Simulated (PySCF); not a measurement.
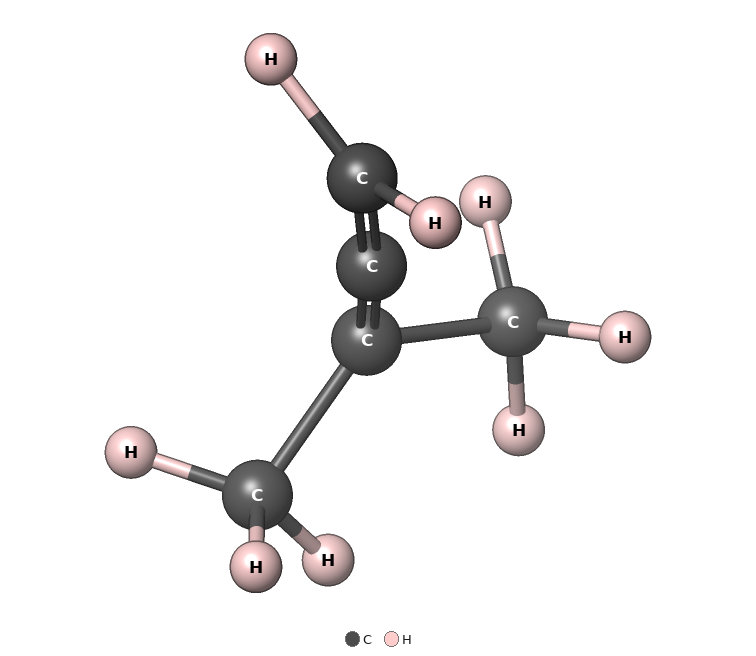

Geometry: a frame of a GFN2-xTB molecular-dynamics simulation, not a minimum. Level of theory: PBE0/def2-SVPD, gas phase (PySCF 2.14.0). Excitations: vertical, linear response.

What does the calculation give?

The species is C5H8 (`C=C=C(C)C`).
- dipole moment: 0.65 D
- HOMO energy (Kohn–Sham orbital): −6.70 eV
- LUMO energy (Kohn–Sham orbital): 0.01 eV
- HOMO–LUMO gap: 6.71 eV
- mean static polarisability: 65.9 bohr³
- lowest vertical singlet excitation: 5.39 eV
- its oscillator strength: 0.003
- brightest of the 5 lowest singlets: 6.72 eV
- its oscillator strength: 0.08

The TDDFT PBE0/def2-SVPD run behind this (13 atoms in its input) took 32 s on one thread (processor not recorded).
